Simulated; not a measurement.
## AlNH$_{3}$F: molecular dynamics (part 1 of 2)

AlNH$_{3}$F, computed with RKS r2SCAN-D4/def2-SVP.

It belongs to a series of runs on one base structure; here: dynamics from the last frame of an earlier run. Figures and captions count atoms from 1; the log counts them from 0 in places.

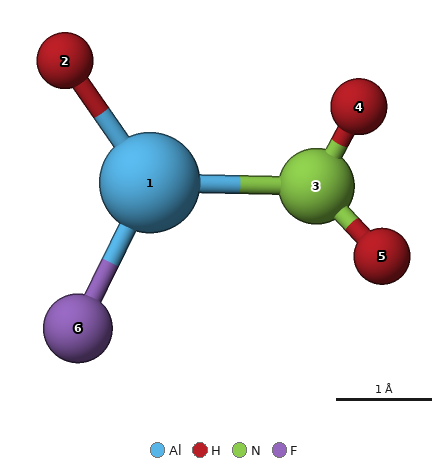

The starting structure (ball-and-stick view, seen on its broad side; atoms are numbered from 1 in the order of the input). Sticks mark near contacts. Bond lengths as drawn: Al–F 1.71 Å, Al–H 1.57 Å, Al–N 1.77 Å and H–N 0.98 to 1.04 Å.

### Input file
```yaml
crystal:
  periodic: [false, false, false]
  atoms:
    - { symbol: Al, position_ang: [0.075825, -0.025772, 0.005375] }
    - { symbol: H, position_ang: [-0.087239, -0.627056, 1.451597] }
    - { symbol: "N", position_ang: [1.577038, 0.074426, -0.92952] }
    - { symbol: H, position_ang: [2.289867, -0.502241, -0.591035] }
    - { symbol: H, position_ang: [1.720452, 0.082727, -1.959719] }
    - { symbol: F, position_ang: [-1.306169, 0.605082, -0.780276] }
basis:
  gaussian: { orbitals: def2-SVP }
hamiltonian:
  xc: r2scan
  dispersion: d4
md:
  timestep: 0.25
  n_steps: 166
  ensemble: nvt_langevin
  temperature: 1000.0
  initial_velocities: maxwell_boltzmann
  seed: 226623
  friction: 0.05
```

Run on 1 thread of Arm Neoverse V2, 24 GiB of memory available, shared host.

Command:
```bash
dft run input.yaml --threads 1 --pin off --max-ram 2048MiB --backend cpu --events-out ev --progress --plain --runs-dir out
```

### Output
```
Engine: dft, aarch64-unknown-linux-gnu
Functional definition: r2SCAN
  parameter k0 = 0.174
  parameter k1 = 0.065
  parameter a1 = 4.9479
  exchange = r2scan_x(k0 = k0, k1 = k1, a1 = a1)
  correlation = r2scan_c
687 factors; their error is unknown
mean field evaluation 1: about -10838.3924 eV, gradient 6.8e1 eV
mean field evaluation 2: about -10807.8893 eV, gradient 1.2e2 eV
mean field evaluation 4: about -10846.9734 eV, gradient 1.2e1 eV
mean field evaluation 8: about -10847.2044 eV, gradient 2.5e-1 eV
mean field evaluation 16: about -10847.1660 eV, gradient 3.9e-5 eV
mean field -10847.16597270 eV, -398.6259970236 hartree, gradient 3.9e-5 eV, S^2 0.000000; 0 other end points of the search recorded, 0 dependent functions left out
the calculation of the forces begins
reference -10847.16598337 eV, -398.6259974157 hartree; 16, 16 occupied and 45, 45 virtual orbitals, 687 factors
md step     0: t =     0.00 fs  T =   833.3 K  F+E_penalty+E_count = -10847.18223308 eV  E_kin = 0.646300 eV  (27 SCF iters)
these checks for a lower state are left out or cut short: starts, cluster_reference, orbital_swaps, neighbouring_geometries, increment
687 factors; their error is unknown
mean field -10847.16488214 eV, -398.6259569461 hartree, gradient 1.7e-5 eV, S^2 0.000000; 0 other end points of the search recorded, 0 dependent functions left out
the calculation of the forces begins
reference -10847.16489281 eV, -398.6259573384 hartree; 16, 16 occupied and 45, 45 virtual orbitals, 687 factors
md step     1: t =     0.25 fs  T =   779.1 K  F+E_penalty+E_count = -10847.18113661 eV  E_kin = 0.604216 eV  (29 SCF iters)
[... from here on the SCF iterations and repeated set-up lines of each step are left out, up to the last step ...]
md step     2: t =     0.50 fs  T =   777.6 K  F+E_penalty+E_count = -10847.18192200 eV  E_kin = 0.603083 eV  (29 SCF iters)
md step     3: t =     0.75 fs  T =   806.9 K  F+E_penalty+E_count = -10847.18222798 eV  E_kin = 0.625790 eV  (27 SCF iters)
md step     4: t =     1.00 fs  T =   858.9 K  F+E_penalty+E_count = -10847.18208141 eV  E_kin = 0.666090 eV  (30 SCF iters)
md step     5: t =     1.25 fs  T =   876.2 K  F+E_penalty+E_count = -10847.18189300 eV  E_kin = 0.679537 eV  (29 SCF iters)
md step     6: t =     1.50 fs  T =   876.7 K  F+E_penalty+E_count = -10847.18268297 eV  E_kin = 0.679961 eV  (29 SCF iters)
md step     7: t =     1.75 fs  T =   923.1 K  F+E_penalty+E_count = -10847.18111381 eV  E_kin = 0.715928 eV  (29 SCF iters)
md step     8: t =     2.00 fs  T =   813.9 K  F+E_penalty+E_count = -10847.17504780 eV  E_kin = 0.631236 eV  (30 SCF iters)
md step     9: t =     2.25 fs  T =   781.7 K  F+E_penalty+E_count = -10847.16432733 eV  E_kin = 0.606254 eV  (29 SCF iters)
md step    10: t =     2.50 fs  T =   761.7 K  F+E_penalty+E_count = -10847.14836644 eV  E_kin = 0.590750 eV  (29 SCF iters)
md step    11: t =     2.75 fs  T =   756.9 K  F+E_penalty+E_count = -10847.12976411 eV  E_kin = 0.587054 eV  (28 SCF iters)
md step    12: t =     3.00 fs  T =   681.8 K  F+E_penalty+E_count = -10847.10862387 eV  E_kin = 0.528804 eV  (28 SCF iters)
md step    13: t =     3.25 fs  T =   737.9 K  F+E_penalty+E_count = -10847.08525717 eV  E_kin = 0.572261 eV  (29 SCF iters)
md step    14: t =     3.50 fs  T =   667.1 K  F+E_penalty+E_count = -10847.06328475 eV  E_kin = 0.517382 eV  (29 SCF iters)
md step    15: t =     3.75 fs  T =   733.3 K  F+E_penalty+E_count = -10847.04269974 eV  E_kin = 0.568739 eV  (29 SCF iters)
md step    16: t =     4.00 fs  T =   679.1 K  F+E_penalty+E_count = -10847.02349448 eV  E_kin = 0.526700 eV  (28 SCF iters)
md step    17: t =     4.25 fs  T =   777.3 K  F+E_penalty+E_count = -10847.00720090 eV  E_kin = 0.602855 eV  (29 SCF iters)
md step    18: t =     4.50 fs  T =   729.2 K  F+E_penalty+E_count = -10846.99314125 eV  E_kin = 0.565534 eV  (27 SCF iters)
md step    19: t =     4.75 fs  T =   694.1 K  F+E_penalty+E_count = -10846.98175451 eV  E_kin = 0.538312 eV  (29 SCF iters)
md step    20: t =     5.00 fs  T =   636.3 K  F+E_penalty+E_count = -10846.97334906 eV  E_kin = 0.493503 eV  (28 SCF iters)
md step    21: t =     5.25 fs  T =   582.4 K  F+E_penalty+E_count = -10846.96963650 eV  E_kin = 0.451676 eV  (29 SCF iters)
md step    22: t =     5.50 fs  T =   807.9 K  F+E_penalty+E_count = -10846.97004180 eV  E_kin = 0.626610 eV  (29 SCF iters)
md step    23: t =     5.75 fs  T =   889.7 K  F+E_penalty+E_count = -10846.97239985 eV  E_kin = 0.689980 eV  (29 SCF iters)
md step    24: t =     6.00 fs  T =   893.3 K  F+E_penalty+E_count = -10846.97828665 eV  E_kin = 0.692821 eV  (29 SCF iters)
md step    25: t =     6.25 fs  T =   920.4 K  F+E_penalty+E_count = -10846.98648864 eV  E_kin = 0.713852 eV  (28 SCF iters)
md step    26: t =     6.50 fs  T =   883.8 K  F+E_penalty+E_count = -10846.99369024 eV  E_kin = 0.685425 eV  (29 SCF iters)
md step    27: t =     6.75 fs  T =   853.4 K  F+E_penalty+E_count = -10847.00348815 eV  E_kin = 0.661830 eV  (29 SCF iters)
md step    28: t =     7.00 fs  T =   869.8 K  F+E_penalty+E_count = -10847.01694915 eV  E_kin = 0.674549 eV  (28 SCF iters)
md step    29: t =     7.25 fs  T =   966.5 K  F+E_penalty+E_count = -10847.03226174 eV  E_kin = 0.749559 eV  (28 SCF iters)
md step    30: t =     7.50 fs  T =  1087.1 K  F+E_penalty+E_count = -10847.04684764 eV  E_kin = 0.843088 eV  (29 SCF iters)
md step    31: t =     7.75 fs  T =  1071.4 K  F+E_penalty+E_count = -10847.05853518 eV  E_kin = 0.830916 eV  (29 SCF iters)
md step    32: t =     8.00 fs  T =  1042.7 K  F+E_penalty+E_count = -10847.06836665 eV  E_kin = 0.808705 eV  (29 SCF iters)
md step    33: t =     8.25 fs  T =  1044.0 K  F+E_penalty+E_count = -10847.07659108 eV  E_kin = 0.809715 eV  (29 SCF iters)
md step    34: t =     8.50 fs  T =  1011.5 K  F+E_penalty+E_count = -10847.08214782 eV  E_kin = 0.784503 eV  (29 SCF iters)
md step    35: t =     8.75 fs  T =   990.1 K  F+E_penalty+E_count = -10847.08686810 eV  E_kin = 0.767874 eV  (29 SCF iters)
md step    36: t =     9.00 fs  T =   990.2 K  F+E_penalty+E_count = -10847.09278989 eV  E_kin = 0.767968 eV  (29 SCF iters)
md step    37: t =     9.25 fs  T =  1097.4 K  F+E_penalty+E_count = -10847.09688608 eV  E_kin = 0.851130 eV  (26 SCF iters)
md step    38: t =     9.50 fs  T =   994.0 K  F+E_penalty+E_count = -10847.10086685 eV  E_kin = 0.770882 eV  (29 SCF iters)
md step    39: t =     9.75 fs  T =  1145.4 K  F+E_penalty+E_count = -10847.10860813 eV  E_kin = 0.888345 eV  (27 SCF iters)
md step    40: t =    10.00 fs  T =  1155.8 K  F+E_penalty+E_count = -10847.11926589 eV  E_kin = 0.896413 eV  (28 SCF iters)
md step    41: t =    10.25 fs  T =  1164.2 K  F+E_penalty+E_count = -10847.13003615 eV  E_kin = 0.902933 eV  (28 SCF iters)
md step    42: t =    10.50 fs  T =  1014.5 K  F+E_penalty+E_count = -10847.14145412 eV  E_kin = 0.786817 eV  (28 SCF iters)
md step    43: t =    10.75 fs  T =  1064.2 K  F+E_penalty+E_count = -10847.15525638 eV  E_kin = 0.825374 eV  (28 SCF iters)
md step    44: t =    11.00 fs  T =  1064.5 K  F+E_penalty+E_count = -10847.16690882 eV  E_kin = 0.825566 eV  (28 SCF iters)
md step    45: t =    11.25 fs  T =  1061.4 K  F+E_penalty+E_count = -10847.17469499 eV  E_kin = 0.823195 eV  (28 SCF iters)
md step    46: t =    11.50 fs  T =  1177.9 K  F+E_penalty+E_count = -10847.17516822 eV  E_kin = 0.913533 eV  (29 SCF iters)
md step    47: t =    11.75 fs  T =  1203.4 K  F+E_penalty+E_count = -10847.16673842 eV  E_kin = 0.933274 eV  (29 SCF iters)
md step    48: t =    12.00 fs  T =  1176.3 K  F+E_penalty+E_count = -10847.15194887 eV  E_kin = 0.912301 eV  (28 SCF iters)
md step    49: t =    12.25 fs  T =   983.4 K  F+E_penalty+E_count = -10847.13320330 eV  E_kin = 0.762719 eV  (28 SCF iters)
md step    50: t =    12.50 fs  T =  1028.9 K  F+E_penalty+E_count = -10847.11069742 eV  E_kin = 0.797950 eV  (29 SCF iters)
md step    51: t =    12.75 fs  T =   947.9 K  F+E_penalty+E_count = -10847.08354142 eV  E_kin = 0.735127 eV  (29 SCF iters)
md step    52: t =    13.00 fs  T =   812.7 K  F+E_penalty+E_count = -10847.05741105 eV  E_kin = 0.630298 eV  (29 SCF iters)
md step    53: t =    13.25 fs  T =   716.6 K  F+E_penalty+E_count = -10847.03501028 eV  E_kin = 0.555766 eV  (29 SCF iters)
md step    54: t =    13.50 fs  T =   725.5 K  F+E_penalty+E_count = -10847.01917790 eV  E_kin = 0.562708 eV  (29 SCF iters)
md step    55: t =    13.75 fs  T =   841.8 K  F+E_penalty+E_count = -10847.01254741 eV  E_kin = 0.652857 eV  (28 SCF iters)
md step    56: t =    14.00 fs  T =   759.9 K  F+E_penalty+E_count = -10847.01475001 eV  E_kin = 0.589320 eV  (26 SCF iters)
md step    57: t =    14.25 fs  T =   862.3 K  F+E_penalty+E_count = -10847.02560683 eV  E_kin = 0.668792 eV  (29 SCF iters)
md step    58: t =    14.50 fs  T =  1005.0 K  F+E_penalty+E_count = -10847.04226815 eV  E_kin = 0.779463 eV  (29 SCF iters)
md step    59: t =    14.75 fs  T =  1068.2 K  F+E_penalty+E_count = -10847.06335247 eV  E_kin = 0.828460 eV  (29 SCF iters)
md step    60: t =    15.00 fs  T =  1017.7 K  F+E_penalty+E_count = -10847.08737465 eV  E_kin = 0.789256 eV  (29 SCF iters)
md step    61: t =    15.25 fs  T =   976.4 K  F+E_penalty+E_count = -10847.11043176 eV  E_kin = 0.757273 eV  (29 SCF iters)
md step    62: t =    15.50 fs  T =  1001.9 K  F+E_penalty+E_count = -10847.12959350 eV  E_kin = 0.777042 eV  (29 SCF iters)
md step    63: t =    15.75 fs  T =   874.5 K  F+E_penalty+E_count = -10847.14335724 eV  E_kin = 0.678199 eV  (29 SCF iters)
md step    64: t =    16.00 fs  T =   852.7 K  F+E_penalty+E_count = -10847.15450866 eV  E_kin = 0.661358 eV  (29 SCF iters)
md step    65: t =    16.25 fs  T =   984.2 K  F+E_penalty+E_count = -10847.16479746 eV  E_kin = 0.763317 eV  (29 SCF iters)
md step    66: t =    16.50 fs  T =  1008.6 K  F+E_penalty+E_count = -10847.17175945 eV  E_kin = 0.782211 eV  (29 SCF iters)
md step    67: t =    16.75 fs  T =   998.6 K  F+E_penalty+E_count = -10847.17474755 eV  E_kin = 0.774459 eV  (29 SCF iters)
md step    68: t =    17.00 fs  T =   929.2 K  F+E_penalty+E_count = -10847.17268026 eV  E_kin = 0.720634 eV  (29 SCF iters)
md step    69: t =    17.25 fs  T =   976.1 K  F+E_penalty+E_count = -10847.16591649 eV  E_kin = 0.757009 eV  (29 SCF iters)
md step    70: t =    17.50 fs  T =   958.6 K  F+E_penalty+E_count = -10847.15397526 eV  E_kin = 0.743421 eV  (28 SCF iters)
md step    71: t =    17.75 fs  T =   970.3 K  F+E_penalty+E_count = -10847.13582993 eV  E_kin = 0.752509 eV  (28 SCF iters)
md step    72: t =    18.00 fs  T =   874.2 K  F+E_penalty+E_count = -10847.11628475 eV  E_kin = 0.677962 eV  (28 SCF iters)
md step    73: t =    18.25 fs  T =   847.5 K  F+E_penalty+E_count = -10847.09970389 eV  E_kin = 0.657259 eV  (29 SCF iters)
md step    74: t =    18.50 fs  T =   918.4 K  F+E_penalty+E_count = -10847.08503548 eV  E_kin = 0.712254 eV  (29 SCF iters)
md step    75: t =    18.75 fs  T =   990.9 K  F+E_penalty+E_count = -10847.07251028 eV  E_kin = 0.768537 eV  (25 SCF iters)
md step    76: t =    19.00 fs  T =   946.7 K  F+E_penalty+E_count = -10847.06651277 eV  E_kin = 0.734222 eV  (29 SCF iters)
md step    77: t =    19.25 fs  T =   775.8 K  F+E_penalty+E_count = -10847.06772990 eV  E_kin = 0.601718 eV  (30 SCF iters)
md step    78: t =    19.50 fs  T =   769.7 K  F+E_penalty+E_count = -10847.07417426 eV  E_kin = 0.596920 eV  (30 SCF iters)
md step    79: t =    19.75 fs  T =   830.6 K  F+E_penalty+E_count = -10847.08561119 eV  E_kin = 0.644188 eV  (29 SCF iters)
md step    80: t =    20.00 fs  T =   886.0 K  F+E_penalty+E_count = -10847.09891371 eV  E_kin = 0.687134 eV  (29 SCF iters)
md step    81: t =    20.25 fs  T =   890.6 K  F+E_penalty+E_count = -10847.10853107 eV  E_kin = 0.690711 eV  (30 SCF iters)
md step    82: t =    20.50 fs  T =   899.4 K  F+E_penalty+E_count = -10847.11081782 eV  E_kin = 0.697511 eV  (29 SCF iters)
md step    83: t =    20.75 fs  T =   956.9 K  F+E_penalty+E_count = -10847.10243469 eV  E_kin = 0.742126 eV  (29 SCF iters)
md step    84: t =    21.00 fs  T =  1065.0 K  F+E_penalty+E_count = -10847.08108995 eV  E_kin = 0.825958 eV  (30 SCF iters)
md step    85: t =    21.25 fs  T =  1044.4 K  F+E_penalty+E_count = -10847.04796198 eV  E_kin = 0.810031 eV  (30 SCF iters)
md step    86: t =    21.50 fs  T =   925.9 K  F+E_penalty+E_count = -10847.00707921 eV  E_kin = 0.718085 eV  (29 SCF iters)
md step    87: t =    21.75 fs  T =   846.5 K  F+E_penalty+E_count = -10846.96327984 eV  E_kin = 0.656482 eV  (28 SCF iters)
md step    88: t =    22.00 fs  T =   855.2 K  F+E_penalty+E_count = -10846.91896277 eV  E_kin = 0.663258 eV  (29 SCF iters)
md step    89: t =    22.25 fs  T =   832.7 K  F+E_penalty+E_count = -10846.87557152 eV  E_kin = 0.645819 eV  (28 SCF iters)
md step    90: t =    22.50 fs  T =   912.9 K  F+E_penalty+E_count = -10846.83378145 eV  E_kin = 0.708002 eV  (29 SCF iters)
md step    91: t =    22.75 fs  T =   872.4 K  F+E_penalty+E_count = -10846.79807815 eV  E_kin = 0.676577 eV  (30 SCF iters)
md step    92: t =    23.00 fs  T =   797.8 K  F+E_penalty+E_count = -10846.76916168 eV  E_kin = 0.618765 eV  (30 SCF iters)
md step    93: t =    23.25 fs  T =   802.2 K  F+E_penalty+E_count = -10846.74563958 eV  E_kin = 0.622173 eV  (28 SCF iters)
md step    94: t =    23.50 fs  T =   790.6 K  F+E_penalty+E_count = -10846.73768337 eV  E_kin = 0.613133 eV  (29 SCF iters)
md step    95: t =    23.75 fs  T =   906.9 K  F+E_penalty+E_count = -10846.74037605 eV  E_kin = 0.703377 eV  (29 SCF iters)
md step    96: t =    24.00 fs  T =   903.7 K  F+E_penalty+E_count = -10846.74403883 eV  E_kin = 0.700862 eV  (30 SCF iters)
md step    97: t =    24.25 fs  T =   849.5 K  F+E_penalty+E_count = -10846.75396578 eV  E_kin = 0.658817 eV  (30 SCF iters)
md step    98: t =    24.50 fs  T =   881.1 K  F+E_penalty+E_count = -10846.77177885 eV  E_kin = 0.683381 eV  (29 SCF iters)
md step    99: t =    24.75 fs  T =   889.6 K  F+E_penalty+E_count = -10846.79376259 eV  E_kin = 0.689926 eV  (29 SCF iters)
md step   100: t =    25.00 fs  T =   939.1 K  F+E_penalty+E_count = -10846.81520995 eV  E_kin = 0.728358 eV  (29 SCF iters)
md step   101: t =    25.25 fs  T =   918.8 K  F+E_penalty+E_count = -10846.83069894 eV  E_kin = 0.712598 eV  (30 SCF iters)
md step   102: t =    25.50 fs  T =   941.4 K  F+E_penalty+E_count = -10846.84100696 eV  E_kin = 0.730112 eV  (29 SCF iters)
md step   103: t =    25.75 fs  T =   981.2 K  F+E_penalty+E_count = -10846.84511067 eV  E_kin = 0.760976 eV  (27 SCF iters)
md step   104: t =    26.00 fs  T =   856.8 K  F+E_penalty+E_count = -10846.84043506 eV  E_kin = 0.664519 eV  (30 SCF iters)
md step   105: t =    26.25 fs  T =   852.3 K  F+E_penalty+E_count = -10846.82706057 eV  E_kin = 0.660974 eV  (28 SCF iters)
md step   106: t =    26.50 fs  T =   812.9 K  F+E_penalty+E_count = -10846.80562796 eV  E_kin = 0.630474 eV  (28 SCF iters)
md step   107: t =    26.75 fs  T =   703.9 K  F+E_penalty+E_count = -10846.77796313 eV  E_kin = 0.545907 eV  (28 SCF iters)
md step   108: t =    27.00 fs  T =   617.0 K  F+E_penalty+E_count = -10846.74822215 eV  E_kin = 0.478500 eV  (29 SCF iters)
md step   109: t =    27.25 fs  T =   478.4 K  F+E_penalty+E_count = -10846.72196877 eV  E_kin = 0.371020 eV  (28 SCF iters)
md step   110: t =    27.50 fs  T =   488.5 K  F+E_penalty+E_count = -10846.70600932 eV  E_kin = 0.378870 eV  (28 SCF iters)
md step   111: t =    27.75 fs  T =   495.3 K  F+E_penalty+E_count = -10846.70180071 eV  E_kin = 0.384170 eV  (29 SCF iters)
md step   112: t =    28.00 fs  T =   566.6 K  F+E_penalty+E_count = -10846.70537742 eV  E_kin = 0.439443 eV  (28 SCF iters)
md step   113: t =    28.25 fs  T =   530.8 K  F+E_penalty+E_count = -10846.71489696 eV  E_kin = 0.411662 eV  (26 SCF iters)
md step   114: t =    28.50 fs  T =   561.8 K  F+E_penalty+E_count = -10846.72690474 eV  E_kin = 0.435703 eV  (29 SCF iters)
md step   115: t =    28.75 fs  T =   576.3 K  F+E_penalty+E_count = -10846.73722238 eV  E_kin = 0.446992 eV  (29 SCF iters)
md step   116: t =    29.00 fs  T =   602.4 K  F+E_penalty+E_count = -10846.74327528 eV  E_kin = 0.467167 eV  (28 SCF iters)
md step   117: t =    29.25 fs  T =   534.7 K  F+E_penalty+E_count = -10846.74572441 eV  E_kin = 0.414668 eV  (30 SCF iters)
md step   118: t =    29.50 fs  T =   576.9 K  F+E_penalty+E_count = -10846.74566513 eV  E_kin = 0.447432 eV  (29 SCF iters)
md step   119: t =    29.75 fs  T =   465.0 K  F+E_penalty+E_count = -10846.74224464 eV  E_kin = 0.360616 eV  (29 SCF iters)
md step   120: t =    30.00 fs  T =   465.2 K  F+E_penalty+E_count = -10846.73869611 eV  E_kin = 0.360823 eV  (29 SCF iters)
md step   121: t =    30.25 fs  T =   431.2 K  F+E_penalty+E_count = -10846.73554945 eV  E_kin = 0.334384 eV  (28 SCF iters)
md step   122: t =    30.50 fs  T =   449.6 K  F+E_penalty+E_count = -10846.73420896 eV  E_kin = 0.348672 eV  (29 SCF iters)
md step   123: t =    30.75 fs  T =   392.5 K  F+E_penalty+E_count = -10846.73506850 eV  E_kin = 0.304382 eV  (28 SCF iters)
md step   124: t =    31.00 fs  T =   477.2 K  F+E_penalty+E_count = -10846.74243004 eV  E_kin = 0.370081 eV  (30 SCF iters)
md step   125: t =    31.25 fs  T =   597.2 K  F+E_penalty+E_count = -10846.75958948 eV  E_kin = 0.463157 eV  (30 SCF iters)
md step   126: t =    31.50 fs  T =   708.1 K  F+E_penalty+E_count = -10846.78214766 eV  E_kin = 0.549184 eV  (29 SCF iters)
md step   127: t =    31.75 fs  T =   831.4 K  F+E_penalty+E_count = -10846.80779599 eV  E_kin = 0.644793 eV  (30 SCF iters)
md step   128: t =    32.00 fs  T =   885.5 K  F+E_penalty+E_count = -10846.83468077 eV  E_kin = 0.686764 eV  (30 SCF iters)
md step   129: t =    32.25 fs  T =   944.6 K  F+E_penalty+E_count = -10846.86089712 eV  E_kin = 0.732620 eV  (29 SCF iters)
md step   130: t =    32.50 fs  T =  1110.5 K  F+E_penalty+E_count = -10846.88610714 eV  E_kin = 0.861234 eV  (29 SCF iters)
md step   131: t =    32.75 fs  T =  1179.0 K  F+E_penalty+E_count = -10846.91077736 eV  E_kin = 0.914372 eV  (26 SCF iters)
```

Cost: the r2SCAN-D4/def2-SVP dynamics run behind this (6 atoms in its input) needed 6.7 min of wall time on one thread of Arm Neoverse V2. The machine was shared, and the program was a development build.
